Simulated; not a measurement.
## Molecular dynamics of BN2H7 (part 1 of 3)

- system: BN2H7
- method: RKS B3LYP/def2-SVP

It belongs to a series of runs on one base structure; here: dynamics from the highest image of the converged band. Figures and captions count atoms from 1; the log counts them from 0 in places.

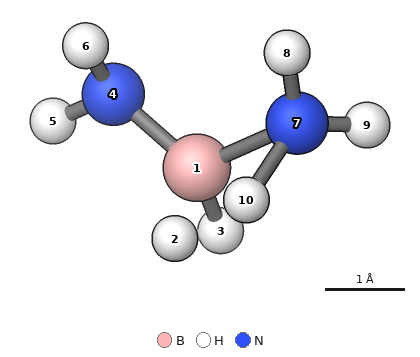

**Figure 1.** The starting structure (ball-and-stick view, seen at a tilt; atoms are numbered from 1 in the order of the input). Bond lengths as drawn: B–H 1.21 Å, B–N 1.45 to 1.59 Å and H–N 1.01 to 1.30 Å.

**Input file**
```yaml
crystal:
  periodic: [false, false, false]
  atoms:
    - { symbol: B, position_ang: [-0.185772, 0.347377, 0.082559] }
    - { symbol: H, position_ang: [-0.441454, -0.190857, 1.426287] }
    - { symbol: H, position_ang: [0.904825, -0.129624, -0.145339] }
    - { symbol: "N", position_ang: [-1.242172, 0.098131, -0.875968] }
    - { symbol: H, position_ang: [-1.249316, -0.808951, -1.331217] }
    - { symbol: H, position_ang: [-2.192887, 0.391811, -0.672331] }
    - { symbol: "N", position_ang: [-0.076953, 1.816658, 0.680309] }
    - { symbol: H, position_ang: [-0.90709, 2.398216, 0.578533] }
    - { symbol: H, position_ang: [0.765558, 2.347804, 0.469726] }
    - { symbol: H, position_ang: [-0.23424, 0.837537, 1.524841] }
basis:
  gaussian: { orbitals: def2-SVP }
hamiltonian:
  xc: b3lyp
md:
  timestep: 0.5
  n_steps: 200
  ensemble: nve
  temperature: 300.0
  initial_velocities: maxwell_boltzmann
  seed: 11151
```

Launch command:
```bash
dft run input.yaml --threads 1 --pin off --max-ram 2048MiB --backend cpu --events-out ev --progress --plain --runs-dir out
```

**What the program printed**
```
Engine: dft, aarch64-unknown-linux-gnu
Functional definition: B3LYP
  parameter a0 = 0.2
  parameter ax = 0.72
  parameter ac = 0.81
  exchange = (1 - a0 - ax)*slater_x + ax*b88_x + a0*exact_x
  correlation = (1 - ac)*vwn_rpa_c + ac*lyp_c
872 factors; integrals over basis functions are off by at most 4.6e-4 eV
mean field evaluation 1: about -3757.8404 eV, gradient 6.8e1 eV
mean field evaluation 2: about -3745.2471 eV, gradient 9.8e1 eV
mean field evaluation 4: about -3767.2389 eV, gradient 3.3e0 eV
mean field evaluation 8: about -3767.2638 eV, gradient 3.8e-2 eV
mean field -3767.26378350 eV, -138.4443905007 hartree, gradient 3.7e-5 eV, S^2 0.000000; 0 other end points of the search recorded, 0 dependent functions left out
the calculation of the forces begins
reference -3767.26402263 eV, -138.4443992883 hartree; 13, 13 occupied and 64, 64 virtual orbitals, 872 factors
md step     0: t =     0.00 fs  T =   300.0 K  F+E_penalty+E_count = -3767.26378350 eV  E_kin = 0.310224 eV  conserved = -3766.95355951 eV  (23 SCF iters)
these checks for a lower state are left out or cut short: starts, cluster_reference, orbital_swaps, neighbouring_geometries, increment
872 factors; integrals over basis functions are off by at most 4.7e-4 eV
mean field evaluation 16: about -3767.2598 eV, gradient 3.3e-3 eV
mean field -3767.25847068 eV, -138.4441952579 hartree, gradient 3.5e-5 eV, S^2 0.000000; 0 other end points of the search recorded, 0 dependent functions left out
the calculation of the forces begins
reference -3767.25870996 eV, -138.4442040514 hartree; 13, 13 occupied and 64, 64 virtual orbitals, 872 factors
md step     1: t =     0.50 fs  T =   294.9 K  F+E_penalty+E_count = -3767.25847068 eV  E_kin = 0.304992 eV  conserved = -3766.95347888 eV  (23 SCF iters)
[... from here on the SCF iterations and repeated set-up lines of each step are left out, up to the last step ...]
md step     2: t =     1.00 fs  T =   281.0 K  F+E_penalty+E_count = -3767.24381256 eV  E_kin = 0.290531 eV  conserved = -3766.95328155 eV  (23 SCF iters)
md step     3: t =     1.50 fs  T =   260.9 K  F+E_penalty+E_count = -3767.22285736 eV  E_kin = 0.269826 eV  conserved = -3766.95303107 eV  (23 SCF iters)
md step     4: t =     2.00 fs  T =   238.5 K  F+E_penalty+E_count = -3767.19948749 eV  E_kin = 0.246679 eV  conserved = -3766.95280822 eV  (23 SCF iters)
md step     5: t =     2.50 fs  T =   217.1 K  F+E_penalty+E_count = -3767.17717318 eV  E_kin = 0.224500 eV  conserved = -3766.95267295 eV  (23 SCF iters)
md step     6: t =     3.00 fs  T =   198.6 K  F+E_penalty+E_count = -3767.15805043 eV  E_kin = 0.205416 eV  conserved = -3766.95263444 eV  (23 SCF iters)
md step     7: t =     3.50 fs  T =   183.9 K  F+E_penalty+E_count = -3767.14276918 eV  E_kin = 0.190118 eV  conserved = -3766.95265082 eV  (23 SCF iters)
md step     8: t =     4.00 fs  T =   172.6 K  F+E_penalty+E_count = -3767.13112374 eV  E_kin = 0.178467 eV  conserved = -3766.95265637 eV  (23 SCF iters)
md step     9: t =     4.50 fs  T =   164.8 K  F+E_penalty+E_count = -3767.12305876 eV  E_kin = 0.170462 eV  conserved = -3766.95259710 eV  (23 SCF iters)
md step    10: t =     5.00 fs  T =   161.6 K  F+E_penalty+E_count = -3767.11951302 eV  E_kin = 0.167060 eV  conserved = -3766.95245349 eV  (23 SCF iters)
md step    11: t =     5.50 fs  T =   164.9 K  F+E_penalty+E_count = -3767.12273752 eV  E_kin = 0.170491 eV  conserved = -3766.95224618 eV  (23 SCF iters)
md step    12: t =     6.00 fs  T =   177.9 K  F+E_penalty+E_count = -3767.13598989 eV  E_kin = 0.183960 eV  conserved = -3766.95202959 eV  (24 SCF iters)
md step    13: t =     6.50 fs  T =   203.9 K  F+E_penalty+E_count = -3767.16270550 eV  E_kin = 0.210824 eV  conserved = -3766.95188152 eV  (24 SCF iters)
md step    14: t =     7.00 fs  T =   245.1 K  F+E_penalty+E_count = -3767.20532809 eV  E_kin = 0.253433 eV  conserved = -3766.95189479 eV  (24 SCF iters)
md step    15: t =     7.50 fs  T =   301.5 K  F+E_penalty+E_count = -3767.26396372 eV  E_kin = 0.311788 eV  conserved = -3766.95217541 eV  (24 SCF iters)
md step    16: t =     8.00 fs  T =   369.5 K  F+E_penalty+E_count = -3767.33493368 eV  E_kin = 0.382089 eV  conserved = -3766.95284441 eV  (24 SCF iters)
md step    17: t =     8.50 fs  T =   440.3 K  F+E_penalty+E_count = -3767.40932354 eV  E_kin = 0.455329 eV  conserved = -3766.95399429 eV  (24 SCF iters)
md step    18: t =     9.00 fs  T =   499.8 K  F+E_penalty+E_count = -3767.47234633 eV  E_kin = 0.516852 eV  conserved = -3766.95549410 eV  (24 SCF iters)
md step    19: t =     9.50 fs  T =   531.9 K  F+E_penalty+E_count = -3767.50656359 eV  E_kin = 0.550010 eV  conserved = -3766.95655368 eV  (24 SCF iters)
md step    20: t =    10.00 fs  T =   531.0 K  F+E_penalty+E_count = -3767.50467233 eV  E_kin = 0.549122 eV  conserved = -3766.95555083 eV  (23 SCF iters)
md step    21: t =    10.50 fs  T =   522.0 K  F+E_penalty+E_count = -3767.49158052 eV  E_kin = 0.539810 eV  conserved = -3766.95177099 eV  (24 SCF iters)
md step    22: t =    11.00 fs  T =   560.6 K  F+E_penalty+E_count = -3767.52832913 eV  E_kin = 0.579664 eV  conserved = -3766.94866560 eV  (24 SCF iters)
md step    23: t =    11.50 fs  T =   685.7 K  F+E_penalty+E_count = -3767.65979270 eV  E_kin = 0.709037 eV  conserved = -3766.95075549 eV  (23 SCF iters)
md step    24: t =    12.00 fs  T =   869.9 K  F+E_penalty+E_count = -3767.85527672 eV  E_kin = 0.899517 eV  conserved = -3766.95576006 eV  (24 SCF iters)
md step    25: t =    12.50 fs  T =  1045.1 K  F+E_penalty+E_count = -3768.03918428 eV  E_kin = 1.080686 eV  conserved = -3766.95849842 eV  (24 SCF iters)
md step    26: t =    13.00 fs  T =  1166.2 K  F+E_penalty+E_count = -3768.16396202 eV  E_kin = 1.205942 eV  conserved = -3766.95802010 eV  (24 SCF iters)
md step    27: t =    13.50 fs  T =  1231.9 K  F+E_penalty+E_count = -3768.22994456 eV  E_kin = 1.273880 eV  conserved = -3766.95606411 eV  (24 SCF iters)
md step    28: t =    14.00 fs  T =  1266.0 K  F+E_penalty+E_count = -3768.26321208 eV  E_kin = 1.309164 eV  conserved = -3766.95404844 eV  (24 SCF iters)
md step    29: t =    14.50 fs  T =  1296.9 K  F+E_penalty+E_count = -3768.29365051 eV  E_kin = 1.341113 eV  conserved = -3766.95253707 eV  (23 SCF iters)
md step    30: t =    15.00 fs  T =  1347.1 K  F+E_penalty+E_count = -3768.34473782 eV  E_kin = 1.393060 eV  conserved = -3766.95167790 eV  (23 SCF iters)
md step    31: t =    15.50 fs  T =  1429.8 K  F+E_penalty+E_count = -3768.43008654 eV  E_kin = 1.478520 eV  conserved = -3766.95156653 eV  (24 SCF iters)
md step    32: t =    16.00 fs  T =  1546.3 K  F+E_penalty+E_count = -3768.55142453 eV  E_kin = 1.599037 eV  conserved = -3766.95238714 eV  (24 SCF iters)
md step    33: t =    16.50 fs  T =  1684.1 K  F+E_penalty+E_count = -3768.69582247 eV  E_kin = 1.741455 eV  conserved = -3766.95436725 eV  (23 SCF iters)
md step    34: t =    17.00 fs  T =  1813.9 K  F+E_penalty+E_count = -3768.83312213 eV  E_kin = 1.875687 eV  conserved = -3766.95743476 eV  (23 SCF iters)
md step    35: t =    17.50 fs  T =  1894.3 K  F+E_penalty+E_count = -3768.91924713 eV  E_kin = 1.958862 eV  conserved = -3766.96038471 eV  (23 SCF iters)
md step    36: t =    18.00 fs  T =  1892.9 K  F+E_penalty+E_count = -3768.91752442 eV  E_kin = 1.957429 eV  conserved = -3766.96009573 eV  (23 SCF iters)
md step    37: t =    18.50 fs  T =  1828.1 K  F+E_penalty+E_count = -3768.84454130 eV  E_kin = 1.890382 eV  conserved = -3766.95415904 eV  (23 SCF iters)
md step    38: t =    19.00 fs  T =  1785.3 K  F+E_penalty+E_count = -3768.79440593 eV  E_kin = 1.846151 eV  conserved = -3766.94825456 eV  (24 SCF iters)
md step    39: t =    19.50 fs  T =  1837.2 K  F+E_penalty+E_count = -3768.85104589 eV  E_kin = 1.899860 eV  conserved = -3766.95118563 eV  (24 SCF iters)
md step    40: t =    20.00 fs  T =  1949.1 K  F+E_penalty+E_count = -3768.97358651 eV  E_kin = 2.015490 eV  conserved = -3766.95809670 eV  (24 SCF iters)
md step    41: t =    20.50 fs  T =  2028.6 K  F+E_penalty+E_count = -3769.05811611 eV  E_kin = 2.097725 eV  conserved = -3766.96039106 eV  (24 SCF iters)
md step    42: t =    21.00 fs  T =  2031.4 K  F+E_penalty+E_count = -3769.05892346 eV  E_kin = 2.100604 eV  conserved = -3766.95831957 eV  (23 SCF iters)
md step    43: t =    21.50 fs  T =  1975.0 K  F+E_penalty+E_count = -3768.99755183 eV  E_kin = 2.042298 eV  conserved = -3766.95525359 eV  (23 SCF iters)
md step    44: t =    22.00 fs  T =  1899.2 K  F+E_penalty+E_count = -3768.91688078 eV  E_kin = 1.963954 eV  conserved = -3766.95292683 eV  (23 SCF iters)
md step    45: t =    22.50 fs  T =  1838.0 K  F+E_penalty+E_count = -3768.85227350 eV  E_kin = 1.900651 eV  conserved = -3766.95162247 eV  (24 SCF iters)
md step    46: t =    23.00 fs  T =  1811.5 K  F+E_penalty+E_count = -3768.82441159 eV  E_kin = 1.873218 eV  conserved = -3766.95119317 eV  (24 SCF iters)
md step    47: t =    23.50 fs  T =  1826.3 K  F+E_penalty+E_count = -3768.84009743 eV  E_kin = 1.888516 eV  conserved = -3766.95158096 eV  (24 SCF iters)
md step    48: t =    24.00 fs  T =  1876.0 K  F+E_penalty+E_count = -3768.89283465 eV  E_kin = 1.939921 eV  conserved = -3766.95291325 eV  (24 SCF iters)
md step    49: t =    24.50 fs  T =  1940.0 K  F+E_penalty+E_count = -3768.96140568 eV  E_kin = 2.006088 eV  conserved = -3766.95531769 eV  (23 SCF iters)
md step    50: t =    25.00 fs  T =  1983.6 K  F+E_penalty+E_count = -3769.00954823 eV  E_kin = 2.051218 eV  conserved = -3766.95833025 eV  (24 SCF iters)
md step    51: t =    25.50 fs  T =  1969.1 K  F+E_penalty+E_count = -3768.99603403 eV  E_kin = 2.036167 eV  conserved = -3766.95986728 eV  (24 SCF iters)
md step    52: t =    26.00 fs  T =  1887.4 K  F+E_penalty+E_count = -3768.90823440 eV  E_kin = 1.951690 eV  conserved = -3766.95654403 eV  (24 SCF iters)
md step    53: t =    26.50 fs  T =  1795.6 K  F+E_penalty+E_count = -3768.80625837 eV  E_kin = 1.856840 eV  conserved = -3766.94941792 eV  (23 SCF iters)
md step    54: t =    27.00 fs  T =  1786.5 K  F+E_penalty+E_count = -3768.79528911 eV  E_kin = 1.847369 eV  conserved = -3766.94792005 eV  (24 SCF iters)
md step    55: t =    27.50 fs  T =  1877.6 K  F+E_penalty+E_count = -3768.89611482 eV  E_kin = 1.941549 eV  conserved = -3766.95456567 eV  (26 SCF iters)
md step    56: t =    28.00 fs  T =  1985.8 K  F+E_penalty+E_count = -3769.01324249 eV  E_kin = 2.053473 eV  conserved = -3766.95976959 eV  (25 SCF iters)
md step    57: t =    28.50 fs  T =  2032.9 K  F+E_penalty+E_count = -3769.06154425 eV  E_kin = 2.102135 eV  conserved = -3766.95940966 eV  (25 SCF iters)
md step    58: t =    29.00 fs  T =  2009.8 K  F+E_penalty+E_count = -3769.03468378 eV  E_kin = 2.078290 eV  conserved = -3766.95639350 eV  (26 SCF iters)
md step    59: t =    29.50 fs  T =  1951.8 K  F+E_penalty+E_count = -3768.97188578 eV  E_kin = 2.018361 eV  conserved = -3766.95352479 eV  (27 SCF iters)
md step    60: t =    30.00 fs  T =  1898.9 K  F+E_penalty+E_count = -3768.91542157 eV  E_kin = 1.963666 eV  conserved = -3766.95175579 eV  (24 SCF iters)
md step    61: t =    30.50 fs  T =  1877.8 K  F+E_penalty+E_count = -3768.89292706 eV  E_kin = 1.941835 eV  conserved = -3766.95109239 eV  (27 SCF iters)
md step    62: t =    31.00 fs  T =  1899.1 K  F+E_penalty+E_count = -3768.91517027 eV  E_kin = 1.963814 eV  conserved = -3766.95135647 eV  (27 SCF iters)
md step    63: t =    31.50 fs  T =  1958.7 K  F+E_penalty+E_count = -3768.97791852 eV  E_kin = 2.025421 eV  conserved = -3766.95249760 eV  (27 SCF iters)
md step    64: t =    32.00 fs  T =  2038.7 K  F+E_penalty+E_count = -3769.06281339 eV  E_kin = 2.108215 eV  conserved = -3766.95459834 eV  (25 SCF iters)
md step    65: t =    32.50 fs  T =  2107.8 K  F+E_penalty+E_count = -3769.13719261 eV  E_kin = 2.179653 eV  conserved = -3766.95753972 eV  (26 SCF iters)
md step    66: t =    33.00 fs  T =  2125.8 K  F+E_penalty+E_count = -3769.15837397 eV  E_kin = 2.198241 eV  conserved = -3766.96013291 eV  (23 SCF iters)
md step    67: t =    33.50 fs  T =  2065.1 K  F+E_penalty+E_count = -3769.09483805 eV  E_kin = 2.135481 eV  conserved = -3766.95935703 eV  (26 SCF iters)
md step    68: t =    34.00 fs  T =  1950.7 K  F+E_penalty+E_count = -3768.97032714 eV  E_kin = 2.017211 eV  conserved = -3766.95311615 eV  (27 SCF iters)
md step    69: t =    34.50 fs  T =  1872.0 K  F+E_penalty+E_count = -3768.88322189 eV  E_kin = 1.935780 eV  conserved = -3766.94744154 eV  (27 SCF iters)
md step    70: t =    35.00 fs  T =  1898.7 K  F+E_penalty+E_count = -3768.91423512 eV  E_kin = 1.963413 eV  conserved = -3766.95082201 eV  (27 SCF iters)
md step    71: t =    35.50 fs  T =  1990.3 K  F+E_penalty+E_count = -3769.01603316 eV  E_kin = 2.058121 eV  conserved = -3766.95791231 eV  (27 SCF iters)
md step    72: t =    36.00 fs  T =  2051.5 K  F+E_penalty+E_count = -3769.08161264 eV  E_kin = 2.121375 eV  conserved = -3766.96023740 eV  (23 SCF iters)
md step    73: t =    36.50 fs  T =  2037.1 K  F+E_penalty+E_count = -3769.06470805 eV  E_kin = 2.106532 eV  conserved = -3766.95817602 eV  (23 SCF iters)
md step    74: t =    37.00 fs  T =  1964.9 K  F+E_penalty+E_count = -3768.98697211 eV  E_kin = 2.031909 eV  conserved = -3766.95506283 eV  (23 SCF iters)
md step    75: t =    37.50 fs  T =  1875.7 K  F+E_penalty+E_count = -3768.89228621 eV  E_kin = 1.939661 eV  conserved = -3766.95262489 eV  (23 SCF iters)
md step    76: t =    38.00 fs  T =  1805.2 K  F+E_penalty+E_count = -3768.81790728 eV  E_kin = 1.866694 eV  conserved = -3766.95121345 eV  (26 SCF iters)
md step    77: t =    38.50 fs  T =  1775.0 K  F+E_penalty+E_count = -3768.78627707 eV  E_kin = 1.835507 eV  conserved = -3766.95076996 eV  (26 SCF iters)
md step    78: t =    39.00 fs  T =  1792.1 K  F+E_penalty+E_count = -3768.80448097 eV  E_kin = 1.853194 eV  conserved = -3766.95128650 eV  (26 SCF iters)
md step    79: t =    39.50 fs  T =  1848.2 K  F+E_penalty+E_count = -3768.86403228 eV  E_kin = 1.911154 eV  conserved = -3766.95287809 eV  (24 SCF iters)
md step    80: t =    40.00 fs  T =  1918.7 K  F+E_penalty+E_count = -3768.93967949 eV  E_kin = 1.984089 eV  conserved = -3766.95559076 eV  (23 SCF iters)
md step    81: t =    40.50 fs  T =  1964.7 K  F+E_penalty+E_count = -3768.99043150 eV  E_kin = 2.031611 eV  conserved = -3766.95882047 eV  (23 SCF iters)
md step    82: t =    41.00 fs  T =  1945.2 K  F+E_penalty+E_count = -3768.97181105 eV  E_kin = 2.011467 eV  conserved = -3766.96034418 eV  (23 SCF iters)
md step    83: t =    41.50 fs  T =  1851.5 K  F+E_penalty+E_count = -3768.87140593 eV  E_kin = 1.914623 eV  conserved = -3766.95678300 eV  (23 SCF iters)
md step    84: t =    42.00 fs  T =  1743.8 K  F+E_penalty+E_count = -3768.75265005 eV  E_kin = 1.803186 eV  conserved = -3766.94946438 eV  (23 SCF iters)
md step    85: t =    42.50 fs  T =  1717.0 K  F+E_penalty+E_count = -3768.72344988 eV  E_kin = 1.775497 eV  conserved = -3766.94795287 eV  (22 SCF iters)
md step    86: t =    43.00 fs  T =  1789.6 K  F+E_penalty+E_count = -3768.80512300 eV  E_kin = 1.850641 eV  conserved = -3766.95448184 eV  (24 SCF iters)
md step    87: t =    43.50 fs  T =  1880.3 K  F+E_penalty+E_count = -3768.90385396 eV  E_kin = 1.944363 eV  conserved = -3766.95949062 eV  (23 SCF iters)
md step    88: t =    44.00 fs  T =  1912.9 K  F+E_penalty+E_count = -3768.93720322 eV  E_kin = 1.978108 eV  conserved = -3766.95909538 eV  (23 SCF iters)
md step    89: t =    44.50 fs  T =  1879.2 K  F+E_penalty+E_count = -3768.89944535 eV  E_kin = 1.943252 eV  conserved = -3766.95619322 eV  (24 SCF iters)
md step    90: t =    45.00 fs  T =  1813.0 K  F+E_penalty+E_count = -3768.82824609 eV  E_kin = 1.874800 eV  conserved = -3766.95344630 eV  (24 SCF iters)
md step    91: t =    45.50 fs  T =  1752.7 K  F+E_penalty+E_count = -3768.76414345 eV  E_kin = 1.812446 eV  conserved = -3766.95169765 eV  (24 SCF iters)
md step    92: t =    46.00 fs  T =  1724.8 K  F+E_penalty+E_count = -3768.73454900 eV  E_kin = 1.783625 eV  conserved = -3766.95092429 eV  (24 SCF iters)
md step    93: t =    46.50 fs  T =  1741.6 K  F+E_penalty+E_count = -3768.75199454 eV  E_kin = 1.800998 eV  conserved = -3766.95099687 eV  (24 SCF iters)
md step    94: t =    47.00 fs  T =  1801.9 K  F+E_penalty+E_count = -3768.81528039 eV  E_kin = 1.863325 eV  conserved = -3766.95195511 eV  (23 SCF iters)
md step    95: t =    47.50 fs  T =  1890.6 K  F+E_penalty+E_count = -3768.90895440 eV  E_kin = 1.954981 eV  conserved = -3766.95397312 eV  (24 SCF iters)
md step    96: t =    48.00 fs  T =  1977.4 K  F+E_penalty+E_count = -3769.00174644 eV  E_kin = 2.044772 eV  conserved = -3766.95697407 eV  (24 SCF iters)
md step    97: t =    48.50 fs  T =  2021.6 K  F+E_penalty+E_count = -3769.05020112 eV  E_kin = 2.090465 eV  conserved = -3766.95973653 eV  (23 SCF iters)
md step    98: t =    49.00 fs  T =  1993.3 K  F+E_penalty+E_count = -3769.02035224 eV  E_kin = 2.061200 eV  conserved = -3766.95915269 eV  (23 SCF iters)
md step    99: t =    49.50 fs  T =  1914.6 K  F+E_penalty+E_count = -3768.93298749 eV  E_kin = 1.979874 eV  conserved = -3766.95311363 eV  (23 SCF iters)
md step   100: t =    50.00 fs  T =  1871.6 K  F+E_penalty+E_count = -3768.88311860 eV  E_kin = 1.935386 eV  conserved = -3766.94773253 eV  (24 SCF iters)
md step   101: t =    50.50 fs  T =  1929.9 K  F+E_penalty+E_count = -3768.94700573 eV  E_kin = 1.995696 eV  conserved = -3766.95130936 eV  (22 SCF iters)
md step   102: t =    51.00 fs  T =  2046.4 K  F+E_penalty+E_count = -3769.07445394 eV  E_kin = 2.116159 eV  conserved = -3766.95829445 eV  (23 SCF iters)
md step   103: t =    51.50 fs  T =  2126.9 K  F+E_penalty+E_count = -3769.15981052 eV  E_kin = 2.199404 eV  conserved = -3766.96040659 eV  (22 SCF iters)
md step   104: t =    52.00 fs  T =  2129.2 K  F+E_penalty+E_count = -3769.15996283 eV  E_kin = 2.201747 eV  conserved = -3766.95821597 eV  (22 SCF iters)
md step   105: t =    52.50 fs  T =  2072.9 K  F+E_penalty+E_count = -3769.09860986 eV  E_kin = 2.143515 eV  conserved = -3766.95509437 eV  (22 SCF iters)
md step   106: t =    53.00 fs  T =  1998.9 K  F+E_penalty+E_count = -3769.01977856 eV  E_kin = 2.067029 eV  conserved = -3766.95274935 eV  (22 SCF iters)
md step   107: t =    53.50 fs  T =  1941.6 K  F+E_penalty+E_count = -3768.95924455 eV  E_kin = 2.007759 eV  conserved = -3766.95148527 eV  (23 SCF iters)
```

Timing: the B3LYP/def2-SVP dynamics run behind this (10 atoms in its input) took 5.4 min of wall time on one thread of Arm Neoverse V2, with a peak memory of 0.16 GiB. The host was shared with other jobs. The program was a development build.
